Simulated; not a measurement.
# FH3O3Zr: molecular dynamics

Aim: follow the molecule's vibrations and see whether its bonds hold. The start is relaxed first. Runs: 150 steps of 0.25 fs under a Nosé-Hoover thermostat at 200 K; 150 steps of 0.5 fs at constant energy, with velocities drawn for 400 K.

Program: an electronic-structure code. Level of theory: RKS PBE/def2-SVP. These are calculated values, not measurements.

### 1 The structure to begin with

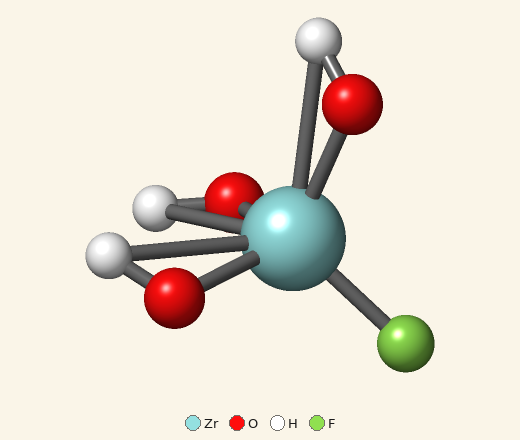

Start, viewed from a free direction; zirconium light teal, oxygen red, hydrogen white, fluorine green.

Structure file:

```xyz
8

Zr    0.0000    0.0000    0.0000
O     0.0000    0.0000    2.0700
H    -0.9095   -0.2814    2.4071
F     1.8671    0.0000   -0.6593
O    -0.9750    1.6891   -0.6893
H    -1.9328    1.4584   -0.9117
O    -0.9750   -1.6891   -0.6893
H    -1.4296   -2.1548    0.0831
```

### 2 Relaxing the start

input.yaml

```yaml
crystal:
  periodic: [false, false, false]
  atoms:
    - { symbol: Zr, position_ang: [0.0, 0.0, 0.0] }
    - { symbol: O, position_ang: [0.0, 0.0, 2.07] }
    - { symbol: H, position_ang: [-0.9095, -0.2814, 2.4071] }
    - { symbol: F, position_ang: [1.8671, 0.0, -0.6593] }
    - { symbol: O, position_ang: [-0.975, 1.6891, -0.6893] }
    - { symbol: H, position_ang: [-1.9328, 1.4584, -0.9117] }
    - { symbol: O, position_ang: [-0.975, -1.6891, -0.6893] }
    - { symbol: H, position_ang: [-1.4296, -2.1548, 0.0831] }
basis:
  gaussian: { orbitals: def2-SVP }
hamiltonian:
  xc: pbe
relax:
  f_tol: 0.02
  max_steps: 40
```

On the command line:

```console
$ dft run input.yaml --threads 2 --pin off --max-ram 3072MiB --backend cpu --events-out ev --progress --plain --runs-dir out
```

What it wrote, shortened:

```text
Warning: RAYON_NUM_THREADS=2 ignored (pool sized by the plan → 2); use --threads N
[...]
Functional definition: PBE
[...]
1029 factors; their error is unknown
[...]
mean field -10178.57780975 eV, -374.0558352206 hartree, gradient 1.6e-5 eV, S^2 0.000000; 0 other end points of the search recorded, 0 dependent functions left out
[...]
reference -10178.57789157 eV, -374.0558382272 hartree; 24, 24 occupied and 78, 78 virtual orbitals, 1029 factors
relax step   1: F+E_penalty+E_count = -10178.57780975 eV  Δ(F+E_penalty+E_count) = +0.000e0 eV  max|allowed force component| = 2.180e0 eV/Å  Δτ_max = 0.0000 Å  (29 SCF iters, accepted)
[...]
relax step   3: F+E_penalty+E_count = -10179.14475220 eV  Δ(F+E_penalty+E_count) = -1.245e-1 eV  max|allowed force component| = 2.205e0 eV/Å  Δτ_max = 0.1929 Å  (32 SCF iters, accepted)
[...]
relax step   5: F+E_penalty+E_count = -10179.41611897 eV  Δ(F+E_penalty+E_count) = -7.174e-2 eV  max|allowed force component| = 2.452e-1 eV/Å  Δτ_max = 0.2000 Å  (31 SCF iters, accepted)
[...]
relax step   7: F+E_penalty+E_count = -10179.46290965 eV  Δ(F+E_penalty+E_count) = -7.619e-3 eV  max|allowed force component| = 4.771e-1 eV/Å  Δτ_max = 0.2000 Å  (29 SCF iters, accepted)
[...]
relax step   9: F+E_penalty+E_count = -10179.47391945 eV  Δ(F+E_penalty+E_count) = -7.421e-4 eV  max|allowed force component| = 2.487e-2 eV/Å  Δτ_max = 0.0240 Å  (26 SCF iters, accepted)
[...]
relax step  10: F+E_penalty+E_count = -10179.47399808 eV  Δ(F+E_penalty+E_count) = -7.862e-5 eV  max|allowed force component| = 4.087e-3 eV/Å  Δτ_max = 0.0077 Å  (25 SCF iters, accepted)
1029 factors; their error is unknown
[...]
mean field -10179.47399808 eV, -374.0887695340 hartree, gradient 2.5e-5 eV, S^2 0.000000; 1 other end points of the search recorded, 0 dependent functions left out
[...]
reference -10179.47407918 eV, -374.0887725145 hartree; 24, 24 occupied and 78, 78 virtual orbitals, 1029 factors
Total energy: -10179.47407918 eV, -374.0887725145 hartree
Atom 0 at    -0.187800    -0.099827     0.085794 Å, force     0.004087     0.000451    -0.001281 eV/Å
Atom 1 at    -0.220028     0.078942     2.009320 Å, force    -0.000349     0.000774     0.000392 eV/Å
Atom 2 at    -0.361682     0.164732     2.960323 Å, force    -0.000131    -0.000712    -0.001231 eV/Å
Atom 3 at     1.648699     0.015506    -0.509491 Å, force    -0.003486    -0.000215     0.001149 eV/Å
Atom 4 at    -1.190389     1.329267    -0.742112 Å, force    -0.000717    -0.000133    -0.000697 eV/Å
Atom 5 at    -1.792808     1.993007    -1.100408 Å, force     0.000667    -0.000754     0.001050 eV/Å
Atom 6 at    -0.896431    -1.817155    -0.444778 Å, force    -0.000175    -0.000983     0.000530 eV/Å
Atom 7 at    -1.354360    -2.642271    -0.648050 Å, force     0.000103     0.001573     0.000089 eV/Å
Dipole moment:    -0.639694    -0.040227     0.207294 e Å
```

Run time: 9.1 s. Hardware: 2 threads of AMD EPYC 9R45 (Zen 5), shared host; peak memory 0.16 GiB.

The steps of the relaxation:

```csv
step,energy from step 1 (eV),largest force component (eV/Å)
1,0.0000,2.1804
2,-0.4425,2.6742
3,-0.5669,2.2047
4,-0.7666,0.5865
5,-0.8383,0.2452
6,-0.8775,0.1647
7,-0.8851,0.4771
8,-0.8954,0.0490
9,-0.8961,0.0249
10,-0.8962,0.0041
```

Step 1 is the start.

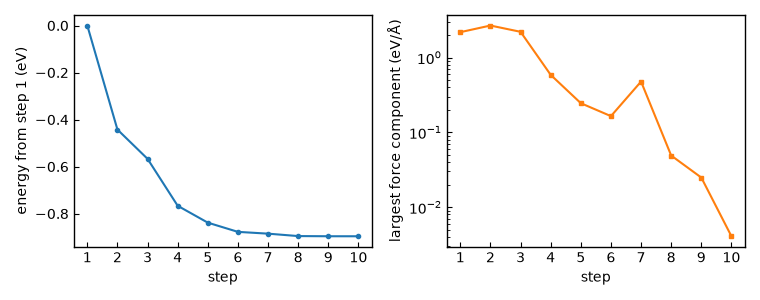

Energy and largest force along the relaxation.

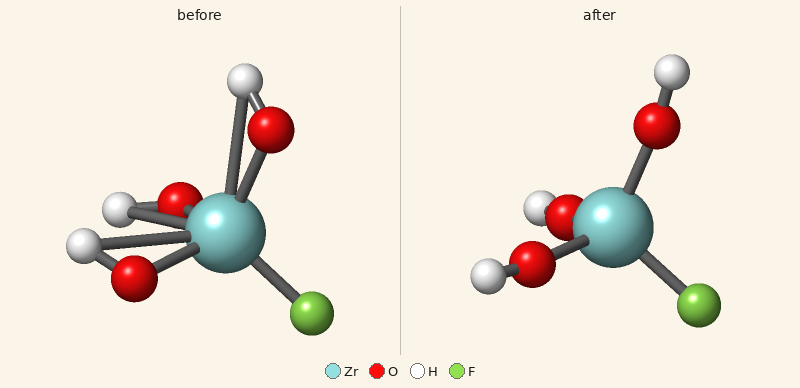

The structure before (left) and after (right), drawn at the same scale.

After: Bond lengths: Zr1–O2 1.932 Å, O2–H3 0.965 Å, Zr1–F4 1.934 Å, Zr1–O5 1.932 Å, O5–H6 0.965 Å, Zr1–O7 1.932 Å, O7–H8 0.965 Å. Angles: Zr1–O2–H3 172.5°, O2–Zr1–F4 108.5°, O2–Zr1–O5 110.5°, O2–Zr1–O7 110.5°, F4–Zr1–O5 108.5°, F4–Zr1–O7 108.5°, O5–Zr1–O7 110.5°, Zr1–O5–H6 172.5°, Zr1–O7–H8 172.6°.

### 3 Run 1

150 steps of 0.25 fs under a Nosé-Hoover thermostat at 200 K, from the relaxed start.

input.yaml

```yaml
crystal:
  periodic: [false, false, false]
  atoms:
    - { symbol: Zr, position_ang: [-0.1878, -0.099827, 0.085794] }
    - { symbol: O, position_ang: [-0.220028, 0.078942, 2.00932] }
    - { symbol: H, position_ang: [-0.361682, 0.164732, 2.960323] }
    - { symbol: F, position_ang: [1.648699, 0.015506, -0.509491] }
    - { symbol: O, position_ang: [-1.190389, 1.329267, -0.742112] }
    - { symbol: H, position_ang: [-1.792808, 1.993007, -1.100408] }
    - { symbol: O, position_ang: [-0.896431, -1.817155, -0.444778] }
    - { symbol: H, position_ang: [-1.35436, -2.642271, -0.64805] }
basis:
  gaussian: { orbitals: def2-SVP }
hamiltonian:
  xc: pbe
md:
  timestep: 0.25
  n_steps: 150
  ensemble: nvt_nose_hoover
  temperature: 200.0
  initial_velocities: maxwell_boltzmann
  seed: 690147
```

On the command line:

```console
$ dft run input.yaml --threads 2 --pin off --max-ram 3072MiB --backend cpu --events-out ev --progress --plain --runs-dir out
```

What it wrote, shortened:

```text
Warning: RAYON_NUM_THREADS=2 ignored (pool sized by the plan → 2); use --threads N
[...]
Functional definition: PBE
[...]
1029 factors; their error is unknown
[...]
mean field -10179.47399767 eV, -374.0887695191 hartree, gradient 2.2e-5 eV, S^2 0.000000; 0 other end points of the search recorded, 0 dependent functions left out
[...]
reference -10179.47407876 eV, -374.0887724990 hartree; 24, 24 occupied and 78, 78 virtual orbitals, 1029 factors
md step     0: t =     0.00 fs  T =   200.0 K  F+E_penalty+E_count = -10179.47399767 eV  E_kin = 0.155112 eV  conserved = -10179.31888567 eV  (27 SCF iters)
[...]
md step    18: t =     4.50 fs  T =   167.0 K  F+E_penalty+E_count = -10179.44837965 eV  E_kin = 0.129516 eV  conserved = -10179.31887790 eV  (28 SCF iters)
[...]
md step    36: t =     9.00 fs  T =   108.0 K  F+E_penalty+E_count = -10179.40250332 eV  E_kin = 0.083740 eV  conserved = -10179.31886554 eV  (28 SCF iters)
[...]
md step    54: t =    13.50 fs  T =    80.4 K  F+E_penalty+E_count = -10179.38091832 eV  E_kin = 0.062340 eV  conserved = -10179.31886245 eV  (28 SCF iters)
[...]
md step    72: t =    18.00 fs  T =    95.9 K  F+E_penalty+E_count = -10179.39257679 eV  E_kin = 0.074340 eV  conserved = -10179.31886052 eV  (28 SCF iters)
md step    73: t =    18.25 fs  T =    96.3 K  F+E_penalty+E_count = -10179.39292204 eV  E_kin = 0.074719 eV  conserved = -10179.31885334 eV  (23 SCF iters)
md step    74: t =    18.50 fs  T =    96.8 K  F+E_penalty+E_count = -10179.39320764 eV  E_kin = 0.075040 eV  conserved = -10179.31884573 eV  (23 SCF iters)
```

### 4 The output, continued: dynamics from the start

The log, continued, shortened:

```text
md step    75: t =    18.75 fs  T =    97.3 K  F+E_penalty+E_count = -10179.39355611 eV  E_kin = 0.075423 eV  conserved = -10179.31883849 eV  (23 SCF iters)
[...]
md step    94: t =    23.50 fs  T =   123.6 K  F+E_penalty+E_count = -10179.41327002 eV  E_kin = 0.095870 eV  conserved = -10179.31883701 eV  (23 SCF iters)
[...]
md step   113: t =    28.25 fs  T =    99.7 K  F+E_penalty+E_count = -10179.39380677 eV  E_kin = 0.077339 eV  conserved = -10179.31883297 eV  (23 SCF iters)
[...]
md step   132: t =    33.00 fs  T =    39.5 K  F+E_penalty+E_count = -10179.34642235 eV  E_kin = 0.030655 eV  conserved = -10179.31882381 eV  (23 SCF iters)
[...]
md step   149: t =    37.25 fs  T =    19.1 K  F+E_penalty+E_count = -10179.33025031 eV  E_kin = 0.014781 eV  conserved = -10179.31881737 eV  (22 SCF iters)
[...]
md step   150: t =    37.50 fs  T =    20.9 K  F+E_penalty+E_count = -10179.33163284 eV  E_kin = 0.016173 eV  conserved = -10179.31882250 eV  (28 SCF iters)
Total energy: -10179.33171439 eV, -374.0835407048 hartree
Atom 0 at    -0.181583    -0.106631     0.109796 Å, force     0.440536     0.071381    -2.287537 eV/Å
Atom 1 at    -0.254600     0.012452     1.987768 Å, force    -0.174709     0.627151     2.047403 eV/Å
Atom 2 at    -0.366847     0.595241     2.761896 Å, force     0.055698    -0.332849    -0.135637 eV/Å
Atom 3 at     1.629203     0.082671    -0.564130 Å, force    -0.032262    -0.111763     0.183102 eV/Å
Atom 4 at    -1.154105     1.307284    -0.775381 Å, force    -0.219633     0.289314     0.103114 eV/Å
Atom 5 at    -1.586862     2.057030    -1.213213 Å, force     0.092865    -0.215458     0.096041 eV/Å
Atom 6 at    -0.900443    -1.819521    -0.463316 Å, force    -0.614058    -0.483882     0.112151 eV/Å
Atom 7 at    -1.713772    -2.345116    -0.314808 Å, force     0.451562     0.156106    -0.118638 eV/Å
Dipole moment:    -0.666000     0.291608     0.362383 e Å
```

It took 1.9 min on 2 threads of AMD EPYC 9R45 (Zen 5), shared host; peak memory 0.15 GiB.

### 5 What the atoms did

One step in 11; energies are changes from step 0:

```
time (fs)  T (K)  potential energy change (meV/atom)  conserved energy change (meV/atom)
      0.0    200                                 0.0                                0.00
      2.8    179                                 2.1                                0.01
      5.5    151                                 4.7                                0.00
      8.2    117                                 8.1                                0.00
     11.0     82                                11.5                                0.01
     13.8     80                                11.7                                0.00
     16.5     86                                11.1                                0.00
     19.2     99                                 9.9                                0.01
     22.0    125                                 7.5                                0.00
     24.8    125                                 7.4                                0.00
     27.5    109                                 9.1                                0.01
     30.2     82                                11.8                                0.00
     33.0     40                                15.9                                0.01
     35.8     22                                17.7                                0.01
     37.5     21                                17.8                                0.01
```

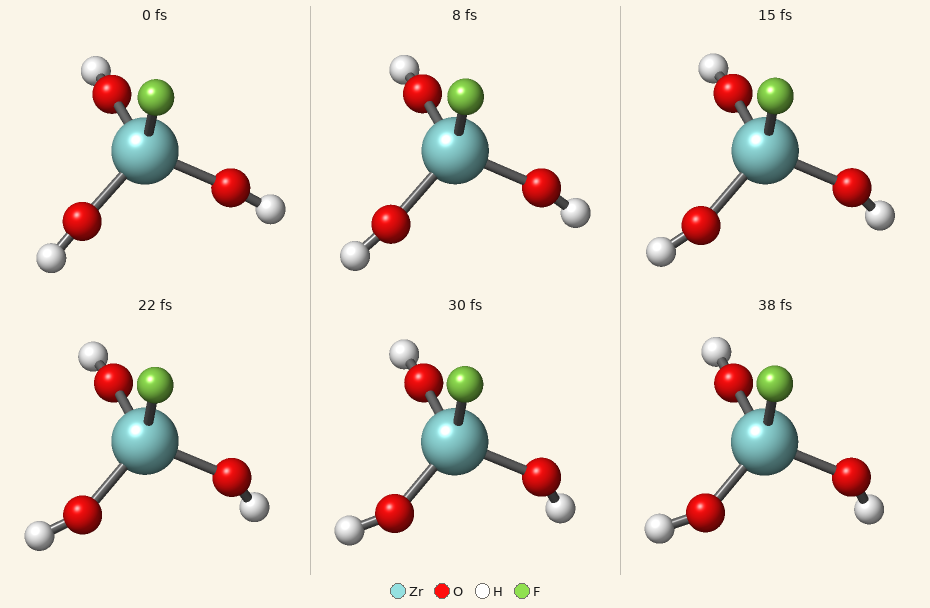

Six frames of the run, seen from a chosen angle. Sticks join atoms within a bonding distance in each frame.

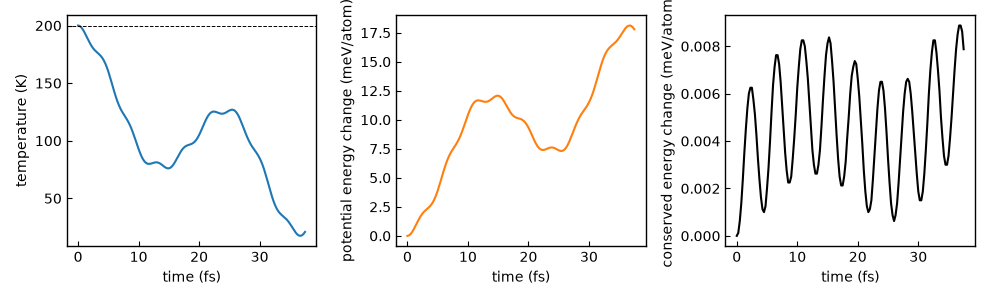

Traces against time; each panel has its own scale. The dashed line is the set temperature.

### 6 Frames from the trajectory

Extended XYZ, with forces in eV/Å:

```xyz
8
time_fs=4.8 T=164 dE=0.0282
Zr   -0.186   -0.100    0.081   -0.222   -0.134    1.044
O    -0.224    0.070    2.051    0.039   -0.067   -1.045
H    -0.371    0.249    2.988   -0.009   -0.005   -0.012
F     1.642    0.025   -0.516    0.093   -0.007   -0.041
O    -1.185    1.325   -0.751    0.059   -0.067    0.051
H    -1.764    2.014   -1.096   -0.054    0.056   -0.041
O    -0.898   -1.826   -0.451    0.096    0.244    0.055
H    -1.442   -2.610   -0.593   -0.001   -0.021   -0.011
8
time_fs=9.5 T=100 dE=0.0773
Zr   -0.184   -0.100    0.079   -0.345   -0.204    1.577
O    -0.228    0.061    2.080    0.001   -0.011   -1.251
H    -0.380    0.333    3.001    0.042   -0.094   -0.356
F     1.636    0.035   -0.523    0.165   -0.017   -0.064
O    -1.179    1.321   -0.759   -0.118    0.156   -0.024
H    -1.739    2.038   -1.095    0.112   -0.161    0.049
O    -0.898   -1.832   -0.456   -0.092    0.084    0.054
H    -1.526   -2.571   -0.537    0.235    0.247    0.015
8
time_fs=14.0 T=78 dE=0.0946
Zr   -0.183   -0.101    0.081   -0.330   -0.196    1.602
O    -0.232    0.051    2.090    0.071   -0.161   -1.821
H    -0.386    0.401    2.974   -0.034    0.064    0.130
F     1.633    0.044   -0.530    0.170   -0.033   -0.052
O    -1.173    1.318   -0.766    0.113   -0.163    0.167
H    -1.708    2.047   -1.094   -0.130    0.153   -0.108
O    -0.898   -1.835   -0.460    0.289    0.536    0.112
H    -1.579   -2.514   -0.486   -0.150   -0.200   -0.029
8
time_fs=18.8 T=97 dE=0.0804
Zr   -0.183   -0.102    0.086   -0.167   -0.111    1.153
O    -0.235    0.040    2.080   -0.066    0.171   -0.884
H    -0.393    0.474    2.939    0.078   -0.217   -0.415
F     1.631    0.054   -0.538    0.131   -0.053   -0.011
O    -1.167    1.315   -0.773   -0.200    0.260    0.030
H    -1.685    2.066   -1.105    0.149   -0.247    0.062
O    -0.896   -1.834   -0.463   -0.314   -0.067    0.105
H    -1.641   -2.466   -0.435    0.390    0.264   -0.040
8
time_fs=23.5 T=124 dE=0.0607
Zr   -0.184   -0.103    0.094    0.074   -0.019    0.248
O    -0.238    0.029    2.054    0.014   -0.100   -0.878
H    -0.392    0.523    2.863   -0.045    0.150    0.373
F     1.630    0.062   -0.546    0.044   -0.074    0.060
O    -1.163    1.312   -0.778    0.101   -0.214    0.303
H    -1.652    2.064   -1.117   -0.172    0.228   -0.156
O    -0.895   -1.831   -0.464    0.327    0.391    0.056
H    -1.663   -2.402   -0.392   -0.342   -0.361   -0.006
8
time_fs=28.0 T=103 dE=0.0780
Zr   -0.184   -0.104    0.102    0.305    0.057   -0.893
O    -0.242    0.020    2.022   -0.170    0.498    0.847
H    -0.390    0.570    2.816    0.092   -0.335   -0.269
F     1.630    0.070   -0.553   -0.013   -0.091    0.123
O    -1.158    1.309   -0.779   -0.256    0.326    0.094
H    -1.634    2.074   -1.144    0.148   -0.278    0.084
O    -0.894   -1.825   -0.465   -0.573   -0.374    0.114
H    -1.700   -2.372   -0.357    0.466    0.197   -0.099
8
time_fs=32.8 T=42 dE=0.1257
Zr   -0.183   -0.105    0.108    0.451    0.071   -1.968
O    -0.247    0.014    1.997   -0.073    0.088    1.019
H    -0.378    0.583    2.757   -0.044    0.180    0.551
F     1.630    0.077   -0.560   -0.055   -0.104    0.177
O    -1.156    1.308   -0.779    0.036   -0.156    0.363
H    -1.604    2.061   -1.171   -0.152    0.208   -0.150
O    -0.897   -1.822   -0.464    0.241    0.123   -0.011
H    -1.696   -2.336   -0.333   -0.403   -0.409    0.020
8
time_fs=37.5 T=21 dE=0.1424
Zr   -0.182   -0.107    0.110    0.441    0.071   -2.288
O    -0.255    0.013    1.988   -0.175    0.627    2.047
H    -0.367    0.595    2.762    0.056   -0.333   -0.136
F     1.629    0.083   -0.564   -0.032   -0.112    0.183
O    -1.154    1.307   -0.775   -0.220    0.289    0.103
H    -1.587    2.057   -1.213    0.093   -0.215    0.096
O    -0.900   -1.819   -0.463   -0.614   -0.484    0.112
H    -1.714   -2.345   -0.315    0.452    0.156   -0.119
```

Reading of run 1. Against a set 200 K the second half averages 84 K, going from 97 to 21 K over that half; 12 meV/atom has gone into potential energy, and a thermostat that acts over some 100 fs has not made it up in 38 fs. The conserved energy strays from its start by at most 0.01 meV/atom, under 0.1 % of the mean kinetic energy, which is good for a step of 0.25 fs. The bonding pattern survives the run.

### 7 Run 2

150 steps of 0.5 fs at constant energy, with velocities drawn for 400 K, from the relaxed start.

input.yaml: that of step 3 with these lines changed.

```diff
@@ -16,7 +16,7 @@
 md:
-  timestep: 0.25
+  timestep: 0.5
   n_steps: 150
-  ensemble: nvt_nose_hoover
-  temperature: 200.0
+  ensemble: nve
+  temperature: 400.0
   initial_velocities: maxwell_boltzmann
-  seed: 690147
+  seed: 269449
```

On the command line:

```console
$ dft run input.yaml --threads 2 --pin off --max-ram 3072MiB --backend cpu --events-out ev --progress --plain --runs-dir out
```

What it wrote, shortened:

```text
Warning: RAYON_NUM_THREADS=2 ignored (pool sized by the plan → 2); use --threads N
[...]
Functional definition: PBE
[...]
1029 factors; their error is unknown
[...]
mean field -10179.47399767 eV, -374.0887695191 hartree, gradient 2.2e-5 eV, S^2 0.000000; 0 other end points of the search recorded, 0 dependent functions left out
[...]
reference -10179.47407876 eV, -374.0887724990 hartree; 24, 24 occupied and 78, 78 virtual orbitals, 1029 factors
md step     0: t =     0.00 fs  T =   400.0 K  F+E_penalty+E_count = -10179.47399767 eV  E_kin = 0.310224 eV  conserved = -10179.16377367 eV  (27 SCF iters)
[...]
md step    18: t =     9.00 fs  T =   336.3 K  F+E_penalty+E_count = -10179.42434506 eV  E_kin = 0.260855 eV  conserved = -10179.16348960 eV  (28 SCF iters)
[...]
md step    36: t =    18.00 fs  T =   277.3 K  F+E_penalty+E_count = -10179.37808316 eV  E_kin = 0.215080 eV  conserved = -10179.16300279 eV  (29 SCF iters)
[...]
md step    54: t =    27.00 fs  T =   188.5 K  F+E_penalty+E_count = -10179.30863871 eV  E_kin = 0.146195 eV  conserved = -10179.16244334 eV  (28 SCF iters)
[...]
md step    72: t =    36.00 fs  T =    98.3 K  F+E_penalty+E_count = -10179.23818376 eV  E_kin = 0.076242 eV  conserved = -10179.16194168 eV  (28 SCF iters)
md step    73: t =    36.50 fs  T =    75.3 K  F+E_penalty+E_count = -10179.21985042 eV  E_kin = 0.058428 eV  conserved = -10179.16142212 eV  (28 SCF iters)
md step    74: t =    37.00 fs  T =    72.1 K  F+E_penalty+E_count = -10179.21737252 eV  E_kin = 0.055954 eV  conserved = -10179.16141854 eV  (28 SCF iters)
```

### 8 More of the same log: dynamics from the start

The log, continued, shortened:

```text
md step    75: t =    37.50 fs  T =    89.0 K  F+E_penalty+E_count = -10179.23087767 eV  E_kin = 0.068998 eV  conserved = -10179.16187931 eV  (28 SCF iters)
[...]
md step    94: t =    47.00 fs  T =   143.3 K  F+E_penalty+E_count = -10179.27408040 eV  E_kin = 0.111148 eV  conserved = -10179.16293214 eV  (28 SCF iters)
[...]
md step   113: t =    56.50 fs  T =   133.0 K  F+E_penalty+E_count = -10179.26661973 eV  E_kin = 0.103124 eV  conserved = -10179.16349543 eV  (28 SCF iters)
[...]
md step   132: t =    66.00 fs  T =   153.4 K  F+E_penalty+E_count = -10179.28198687 eV  E_kin = 0.118955 eV  conserved = -10179.16303169 eV  (29 SCF iters)
[...]
md step   149: t =    74.50 fs  T =   194.6 K  F+E_penalty+E_count = -10179.31420341 eV  E_kin = 0.150909 eV  conserved = -10179.16329461 eV  (28 SCF iters)
[...]
md step   150: t =    75.00 fs  T =   164.1 K  F+E_penalty+E_count = -10179.28977035 eV  E_kin = 0.127292 eV  conserved = -10179.16247815 eV  (28 SCF iters)
Total energy: -10179.28985133 eV, -374.0820022659 hartree
Atom 0 at    -0.191556    -0.140559     0.091292 Å, force     0.253566     0.579570     0.708786 eV/Å
Atom 1 at    -0.171920     0.344330     2.007139 Å, force    -0.016036    -0.545887    -0.331419 eV/Å
Atom 2 at    -0.114395     0.218982     2.970490 Å, force    -0.043876     0.056474    -0.314688 eV/Å
Atom 3 at     1.666719    -0.010931    -0.439317 Å, force    -0.153272     0.033693    -0.057174 eV/Å
Atom 4 at    -1.288196     1.269670    -0.688912 Å, force     0.096422     1.276896     0.035923 eV/Å
Atom 5 at    -1.303627     2.252924    -0.520558 Å, force    -0.041597    -1.174124    -0.207893 eV/Å
Atom 6 at    -0.890286    -1.788109    -0.627567 Å, force     0.753055     1.017362     0.740660 eV/Å
Atom 7 at    -1.399231    -2.499302    -0.966782 Å, force    -0.848261    -1.243983    -0.574195 eV/Å
Dipole moment:    -0.380058    -0.111367     0.334258 e Å
```

It took 1.9 min on 2 threads of AMD EPYC 9R45 (Zen 5), shared host; peak memory 0.15 GiB.

(Part 1 of 2 ends here.)
